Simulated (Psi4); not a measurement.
# Single-point calculation of HIO (charge −1)

HIO (hypoiodous acid), charge −1, multiplicity 2, computed with MP2/def2-SVP, UHF, core potentials def2 (Psi4 1.11).

The geometry is that of the parent species in another charge or spin state. The geometry comes from this level: GFN2-xTB.

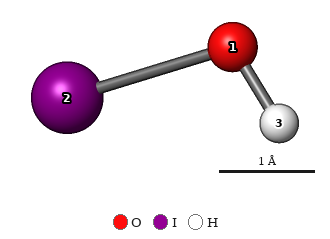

*The structure as given in the input (ball-and-stick view, seen at a tilt; atoms are numbered from 1 in the order of the input).*

Bond lengths as drawn: H–O 0.96 Å and I–O 1.96 Å.

### Input file (calc.in)
```
memory 1.6 GB

molecule m {
  -1 2
  O     -0.369370    -0.455690    -0.248440
  I      1.250560     0.124650     0.698370
  H     -0.881190     0.331040    -0.449930
  symmetry c1
}

set globals {
  basis     def2-SVP
  reference uhf
  mp2_type  conv
  scf_type  pk
}

result, w = energy('mp2', return_wfn=True)
print_variables()
```

Launch command:
```bash
psi4 -n 1 calc.in calc.out
```

### The program's output
```
Psi4 1.11 release

   => Loading Basis Set <=

    Name: DEF2-SVP
    Role: ORBITAL
    Keyword: BASIS

    !!!  WARNING: ECP capability is in beta. Please check occupations closely.  !!!

         ---------------------------------------------------------
                                   SCF
                              UHF Reference
                        1 Threads,   1525 MiB Core
         ---------------------------------------------------------

  ==> Geometry <==

    Molecular point group: c1
    Full point group: Cs

    Geometry (in Angstrom), charge = -1, multiplicity = 2:

       Center              X                  Y                   Z               Mass
    ------------   -----------------  -----------------  -----------------  -----------------
         O           -1.650204104199    -0.519293232875    -0.000000000000    15.994914619570
         I            0.225428716924     0.063303039791     0.000000000000   126.904471900000
         H           -2.195855877825     0.270495452369    -0.000000000000     1.007825032230

  Running in c1 symmetry.

  Rotational constants: A =     21.60546  B =      0.28582  C =      0.28208 [cm^-1]
  Rotational constants: A = 647715.38030  B =   8568.53483  C =   8456.66284 [MHz]
  Nuclear repulsion =   63.740811095517458

  Charge       = -1
  Multiplicity = 2
  Electrons    = 35
  Nalpha       = 18
  Nbeta        = 17

  ==> Algorithm <==

  SCF Algorithm Type is PK.
  DIIS enabled.
  MOM disabled.
  Fractional occupation disabled.
  Guess Type is SAD.
  Energy threshold   = 1.00e-08
  Density threshold  = 1.00e-08
  Integral threshold = 1.00e-12

  ==> Primary Basis <==

  Basis Set: DEF2-SVP
    Blend: DEF2-SVP
    Number of shells: 19
    Number of basis functions: 45
    Number of Cartesian functions: 48
    Spherical Harmonics?: true
    Max angular momentum: 2

  Core potential: DEF2-SVP
    Number of shells: 4
    Number of ECP primitives: 29
    Number of ECP core electrons: 28
    Max angular momentum: 3

  ==> Integral Setup <==

  Using in-core PK algorithm.
   Calculation information:
      Number of atoms:                   3
      Number of AO shells:              19
      Number of primitives:             40
      Number of atomic orbitals:        48
      Number of basis functions:        45

      Integral cutoff                 1.00e-12
      Number of threads:                 1

  Performing in-core PK
  Using 1072260 doubles for integral storage.
  We computed 17940 shell quartets total.
  Whereas there are 18145 unique shell quartets.

  ==> DiskJK: Disk-Based J/K Matrices <==

    J tasked:                  Yes
    K tasked:                  Yes
    wK tasked:                  No
    Memory [MiB]:             1144
    Schwarz Cutoff:          1E-12

  Minimum eigenvalue in the overlap matrix is 3.8938324205E-02.
  Reciprocal condition number of the overlap matrix is 1.0666981327E-02.
    Using symmetric orthogonalization.

  ==> Pre-Iterations <==

  SCF Guess: Superposition of Atomic Densities via on-the-fly atomic UHF (no occupation information).

   -------------------------
    Irrep   Nso     Nmo
   -------------------------
     A         45      45
   -------------------------
    Total      45      45
   -------------------------

  ==> Iterations <==

                        Total Energy        Delta E     RMS |[F,P]|

   @UHF iter SAD:  -368.14874826142830   -3.68149e+02   0.00000e+00
   @UHF iter   1:  -371.73860154596633   -3.58985e+00   1.40290e-02 ADIIS/DIIS
   @UHF iter   2:  -371.90895117966039   -1.70350e-01   8.30383e-03 ADIIS/DIIS
   @UHF iter   3:  -371.95596354463578   -4.70124e-02   1.23635e-03 ADIIS/DIIS
   @UHF iter   4:  -371.95808313458593   -2.11959e-03   6.20852e-04 ADIIS/DIIS
   @UHF iter   5:  -371.95875465828044   -6.71524e-04   2.55375e-04 ADIIS/DIIS
   @UHF iter   6:  -371.95906401178411   -3.09354e-04   1.20554e-04 ADIIS/DIIS
   @UHF iter   7:  -371.95916700088469   -1.02989e-04   3.51325e-05 DIIS
   @UHF iter   8:  -371.95917480989033   -7.80901e-06   1.07464e-05 DIIS
   @UHF iter   9:  -371.95917528544078   -4.75550e-07   4.38424e-06 DIIS
   @UHF iter  10:  -371.95917538136018   -9.59194e-08   1.68374e-06 DIIS
   @UHF iter  11:  -371.95917539877814   -1.74180e-08   5.37959e-07 DIIS
   @UHF iter  12:  -371.95917540019860   -1.42046e-09   2.03287e-07 DIIS
   @UHF iter  13:  -371.95917540036464   -1.66040e-10   7.24024e-08 DIIS
   @UHF iter  14:  -371.95917540038511   -2.04636e-11   2.62036e-08 DIIS
   @UHF iter  15:  -371.95917540038886   -3.75167e-12   9.27241e-09 DIIS
  Energy and wave function converged.

  ==> Post-Iterations <==

   @Spin Contamination Metric:   1.156816120E-02
   @S^2 Expected:                7.500000000E-01
   @S^2 Observed:                7.615681612E-01
   @S   Expected:                5.000000000E-01
   @S   Observed:                5.000000000E-01

    Orbital Energies [Eh]
    ---------------------

    Alpha Occupied:

       1A    -20.287549     2A     -7.474112     3A     -5.331157
       4A     -5.318124     5A     -5.317744     6A     -2.026940
       7A     -2.019866     8A     -2.019536     9A     -2.008481
      10A     -2.008480    11A     -1.076645    12A     -0.634939
      13A     -0.408513    14A     -0.328226    15A     -0.282963
      16A     -0.125892    17A     -0.111032    18A     -0.006370

    Alpha Virtual:

      19A      0.408672    20A      0.662469    21A      0.784287
      22A      0.788875    23A      0.793999    24A      0.854970
      25A      0.859909    26A      0.861464    27A      0.880013
      28A      1.081995    29A      1.125714    30A      1.490701
      31A      1.509559    32A      1.575705    33A      1.796122
      34A      1.942095    35A      2.097416    36A      2.806157
      37A      3.254877    38A      3.393726    39A      3.584323
      40A      3.598951    41A      4.353778    42A     19.400839
      43A     19.421176    44A     19.834093    45A     56.694186

    Beta Occupied:

       1A    -20.263915     2A     -7.469290     3A     -5.322176
       4A     -5.316003     5A     -5.315710     6A     -2.020158
       7A     -2.015469     8A     -2.015190     9A     -2.006831
      10A     -2.006830    11A     -1.011551    12A     -0.594058
      13A     -0.376892    14A     -0.260083    15A     -0.218604
      16A     -0.106280    17A     -0.092452

    Beta Virtual:

      18A      0.343783    19A      0.436262    20A      0.673279
      21A      0.805140    22A      0.806327    23A      0.826791
      24A      0.867852    25A      0.869167    26A      0.878382
      27A      0.909300    28A      1.109916    29A      1.174848
      30A      1.522123    31A      1.528433    32A      1.591970
      33A      1.841071    34A      1.942273    35A      2.118387
      36A      2.817489    37A      3.295914    38A      3.434213
      39A      3.610001    40A      3.620767    41A      4.369157
      42A     19.403225    43A     19.423651    44A     19.843512
      45A     56.695979

    Final Occupation by Irrep:
              A
    DOCC [    17 ]
    SOCC [     1 ]
    NA   [    18 ]
    NB   [    17 ]

  @UHF Final Energy:  -371.95917540038886

   => Energetics <=

    Nuclear Repulsion Energy =             63.7408110955174578
    One-Electron Energy =                -758.2019102382550955
    Two-Electron Energy =                 322.5019237423488221
    Total Energy =                       -371.9591754003888582

  UHF NO Occupations:
  HONO-2 :   16  A 1.9996902
  HONO-1 :   17  A 1.9952925
  HONO-0 :   18  A 1.0000000
  LUNO+0 :   19  A 0.0047075
  LUNO+1 :   20  A 0.0003098
  LUNO+2 :   21  A 0.0002501
  LUNO+3 :   22  A 0.0002293

Computation Completed

Properties will be evaluated at   0.000000,   0.000000,   0.000000 [a0]

Properties computed using the SCF density matrix

 Multipole Moments:

 ------------------------------------------------------------------------------------
     Multipole            Electronic (a.u.)      Nuclear  (a.u.)        Total (a.u.)
 ------------------------------------------------------------------------------------

 L = 1.  Multiply by 2.5417464519 to convert [e a0] to [Debye]
 Dipole X            :         18.8097153          -18.4470733            0.3626420
 Dipole Y            :          4.9561417           -4.3487784            0.6073633
 Dipole Z            :          0.0000000           -0.0000000            0.0000000
 Magnitude           :                                                    0.7073891

 ------------------------------------------------------------------------------------

	total time  =          0 seconds =       0.00 minutes
 MINTS: Wrapper to libmints.

   Calculation information:
      Number of threads:                 1
      Number of atoms:                   3
      Number of AO shells:              19
      Number of SO shells:              19
      Number of primitives:             40
      Number of atomic orbitals:        48
      Number of basis functions:        45

      Number of irreps:                  1
      Integral cutoff                 1.00e-12
      Number of functions per irrep: [  45 ]

 OEINTS: Overlap, kinetic, potential, dipole, and quadrupole integrals
         stored in file 35.

      Computing two-electron integrals...done
      Computed 250474 non-zero two-electron integrals.
        Stored in file 33.

  Module OCC Options:
  ----------------------------------------------------------------------------
  ACTIVE                        => (empty)
  BASIS_RELATIVISTIC            => (empty)
  BENCH                         => (empty)
  CACHELEVEL                    => (empty)
  CCL_ENERGY                    => (empty)
  CC_MAXITER                    => (empty)
  CC_TYPE                       => (empty)
  CEPA_OS_SCALE                 => (empty)
  CEPA_SOS_SCALE                => (empty)
  CEPA_SS_SCALE                 => (empty)
  CEPA_TYPE                     => (empty)
  CI_TYPE                       => (empty)
  CUBEPROP_BASIS_FUNCTIONS      => (empty)
  CUBEPROP_FILEPATH             => (empty)
  CUBEPROP_ISOCONTOUR_THRESHOLD => (empty)
  CUBEPROP_ORBITALS             => (empty)
  CUBEPROP_TASKS                => (empty)
  CUBIC_BASIS_TOLERANCE         => (empty)
  CUBIC_BLOCK_MAX_POINTS        => (empty)
  CUBIC_GRID_OVERAGE            => (empty)
  CUBIC_GRID_SPACING            => (empty)
  CUTOFF                        => (empty)
  DDX                           => (empty)
  DEBUG                         => (empty)
  DERTYPE                       => (empty)
  DF_BASIS_CC                   => (empty)
  DIE_IF_NOT_CONVERGED          => (empty)
  DIIS_MAX_VECS                 => (empty)
  DIIS_MIN_VECS                 => (empty)
  DKH_ORDER                     => (empty)
  DOCC                          => (empty)
  DO_DIIS                       => (empty)
  DO_LEVEL_SHIFT                => (empty)
  DO_SCS                        => (empty)
  DO_SOS                        => (empty)
  E3_SCALE                      => (empty)
  EA_POLES                      => (empty)
  EKT_EA                        => (empty)
  EKT_IP                        => (empty)
  EP_EA_POLES                   => (empty)
  EP_IP_POLES                   => (empty)
  EP_MAXITER                    => (empty)
  EXTERNAL_POTENTIAL_SYMMETRY   => (empty)
  E_CONVERGENCE                 => 1e-06           !
  FREEZE_CORE                   => (empty)
  FREEZE_CORE_POLICY            => (empty)
  FROZEN_DOCC                   => (empty)
  FROZEN_UOCC                   => (empty)
  INTEGRAL_PACKAGE              => (empty)
  IP_POLES                      => (empty)
  LEVEL_SHIFT                   => (empty)
  LITERAL_CFOUR                 => (empty)
  LS_THC_BASIS_TOLERANCE        => (empty)
  LS_THC_DF                     => (empty)
  LS_THC_PRUNING_SCHEME         => (empty)
  LS_THC_RADIAL_POINTS          => (empty)
  LS_THC_SPHERICAL_POINTS       => (empty)
  LS_THC_S_EPSILON              => (empty)
  LS_THC_WEIGHTS_TOLERANCE      => (empty)
  MAT_NUM_COLUMN_PRINT          => (empty)
  MAX_MOGRAD_CONVERGENCE        => (empty)
  MAX_RADIAL_MOMENT             => (empty)
  MBIS_D_CONVERGENCE            => (empty)
  MBIS_MAXITER                  => (empty)
  MBIS_PRUNING_SCHEME           => (empty)
  MBIS_RADIAL_POINTS            => (empty)
  MBIS_SPHERICAL_POINTS         => (empty)
  MOGRAD_DAMPING                => (empty)
  MOLDEN_WITH_VIRTUAL           => (empty)
  MO_MAXITER                    => (empty)
  MO_READ                       => (empty)
  MO_STEP_MAX                   => (empty)
  MO_WRITE                      => (empty)
  MP2_OS_SCALE                  => (empty)
  MP2_SOS_SCALE                 => (empty)
  MP2_SOS_SCALE2                => (empty)
  MP2_SS_SCALE                  => (empty)
  MP2_TYPE                      => CONV            !
  MP_TYPE                       => (empty)
  NAT_ORBS                      => (empty)
  NUM_FROZEN_DOCC               => (empty)
  NUM_FROZEN_UOCC               => (empty)
  NUM_GPUS                      => (empty)
  OCC_ORBS_PRINT                => (empty)
  OEPROP                        => (empty)
  OPT_METHOD                    => (empty)
  ORBITAL_OPTIMIZER_PACKAGE     => (empty)
  ORB_OPT                       => FALSE           !
  ORB_RESP_SOLVER               => (empty)
  ORTH_TYPE                     => (empty)
  OS_SCALE                      => (empty)
  PARENT_SYMMETRY               => (empty)
  PCG_BETA_TYPE                 => (empty)
  PCG_CONVERGENCE               => (empty)
  PCG_MAXITER                   => (empty)
  PCM                           => (empty)
  PE                            => (empty)
  PRINT                         => (empty)
  PRINT_NOONS                   => (empty)
  PROPERTIES                    => (empty)
  PROPERTIES_ORIGIN             => (empty)
  PUREAM                        => (empty)
  QC_MODULE                     => (empty)
  RAS1                          => (empty)
  RAS2                          => (empty)
  RAS3                          => (empty)
  RAS4                          => (empty)
  RELATIVISTIC                  => (empty)
  RELAXED                       => (empty)
  REMP_A                        => (empty)
  RESTRICTED_DOCC               => (empty)
  RESTRICTED_UOCC               => (empty)
  RMS_MOGRAD_CONVERGENCE        => (empty)
  R_CONVERGENCE                 => (empty)
  SCF_TYPE                      => PK              !
  SCREENING                     => (empty)
  SCS_TYPE                      => (empty)
  SOCC                          => (empty)
  SOS_TYPE                      => (empty)
  SPIN_SCALE_TYPE               => NONE            !
  SS_SCALE                      => (empty)
  SYMMETRIZE                    => (empty)
  TPDM_ABCD_TYPE                => (empty)
  WFN                           => (empty)
  WFN_TYPE                      => OMP2            !
  WRITER_FILE_LABEL             => (empty)
  ZORA_BASIS_TOLERANCE          => (empty)
  ZORA_NR_DEBUG                 => (empty)
  ZORA_PRUNING_SCHEME           => (empty)
  ZORA_RADIAL_POINTS            => (empty)
  ZORA_SPHERICAL_POINTS         => (empty)

 ==============================================================================
 ==============================================================================
 ==============================================================================

                             MP2

 ==============================================================================
 ==============================================================================
 ==============================================================================

	MO spaces per irreps...

	IRREP   FC   AOCC  BOCC  AVIR    BVIR  FV
	==========================================
	   A     0    18    17    27     28     0
	==========================================

	Computing MP2 energy using SCF MOs (Canonical MP2)...
	==============================================================================
	Nuclear Repulsion Energy (a.u.)    :    63.74081109551746
	SCF Energy (a.u.)                  :  -371.95917540038886
	REF Energy (a.u.)                  :  -371.95917540038886
	Alpha-Alpha Contribution (a.u.)    :    -0.04970571286996
	Alpha-Beta Contribution (a.u.)     :    -0.23427025875776
	Beta-Beta Contribution (a.u.)      :    -0.04544850468657
	Scaled_SS Correlation Energy (a.u.):    -0.03171807251884
	Scaled_OS Correlation Energy (a.u.):    -0.28112431050931
	SCS-MP2 Total Energy (a.u.)        :  -372.27201778341703
	SOS-MP2 Total Energy (a.u.)        :  -372.24029971089817
	SCSN-MP2 Total Energy (a.u.)       :  -372.12664682328830
	SCS-MP2-VDW Total Energy (a.u.)    :  -372.30661844037701
	SOS-PI-MP2 Total Energy (a.u.)     :  -372.28715376264972
	MP2 Correlation Energy (a.u.)      :    -0.32942447631428
	MP2 Total Energy (a.u.)            :  -372.28859987670313
	==============================================================================

	total time  =          0 seconds =       0.00 minutes

  Variable Map:
  ----------------------------------------------------------------------------
  "CURRENT CORRELATION ENERGY"           =>      -0.329424476314
  "CURRENT ENERGY"                       =>    -372.288599876703
  "CURRENT REFERENCE ENERGY"             =>    -371.959175400389
  "DD SOLVATION ENERGY"                  =>       0.000000000000
  "HF KINETIC ENERGY"                    =>     189.468582476554
  "HF POTENTIAL ENERGY"                  =>    -561.427757876942
  "HF TOTAL ENERGY"                      =>    -371.959175400389
  "HF VIRIAL RATIO"                      =>       2.963170730147
  "MP2 CORRELATION ENERGY"               =>      -0.329424476314
  "MP2 DOUBLES ENERGY"                   =>      -0.329424476314
  "MP2 OPPOSITE-SPIN CORRELATION ENERGY" =>      -0.234270258758
  "MP2 SAME-SPIN CORRELATION ENERGY"     =>      -0.095154217557
  "MP2 SINGLES ENERGY"                   =>       0.000000000000
  "MP2 TOTAL ENERGY"                     =>    -372.288599876703
  "NUCLEAR REPULSION ENERGY"             =>      63.740811095517
  "ONE-ELECTRON ENERGY"                  =>    -758.201910238255
  "PCM POLARIZATION ENERGY"              =>       0.000000000000
  "PE ENERGY"                            =>       0.000000000000
  "SCF ITERATION ENERGY"                 =>    -371.959175400389
  "SCF ITERATIONS"                       =>      15.000000000000
  "SCF TOTAL ENERGY"                     =>    -371.959175400389
  "SCS(N)-MP2 CORRELATION ENERGY"        =>      -0.167471422899
  "SCS(N)-MP2 TOTAL ENERGY"              =>    -372.126646823288
  "SCS-MP2 CORRELATION ENERGY"           =>      -0.312842383028
  "SCS-MP2 TOTAL ENERGY"                 =>    -372.272017783417
  "SCS-MP2-VDW CORRELATION ENERGY"       =>      -0.347443039988
  "SCS-MP2-VDW TOTAL ENERGY"             =>    -372.306618440377
  "SOS-MP2 CORRELATION ENERGY"           =>      -0.281124310509
  "SOS-MP2 TOTAL ENERGY"                 =>    -372.240299710898
  "SOS-PI-MP2 CORRELATION ENERGY"        =>      -0.327978362261
  "SOS-PI-MP2 TOTAL ENERGY"              =>    -372.287153762650
  "TWO-ELECTRON ENERGY"                  =>     322.501923742349

  Array Variable Map:
  ----------------------------------------------------------------------------
  "CURRENT DIPOLE"                       =>       0.362641996021 ... 0.000000000016 1 by 3
  "SCF DIPOLE"                           =>       0.362641996021 ... 0.000000000016 1 by 3
  "SCF TOTAL ENERGIES"                   =>    -368.148748261428 ... -371.959175400389 1 by 16

    Psi4 run time: 0:00:00.83
```

### Key numbers

```csv
quantity,value
outcome,converged
total energy,−372.288600 hartree
SCF energy,−371.959175 hartree
MP2 energy,−372.288600 hartree
correlation energy,−0.329424 hartree
basis functions,45
⟨S²⟩,0.762
hardware,"1 thread of Intel Xeon (Granite Rapids), 128 GiB of memory available, shared host"
wall time,1.6 s
peak memory,0.21 GiB
```
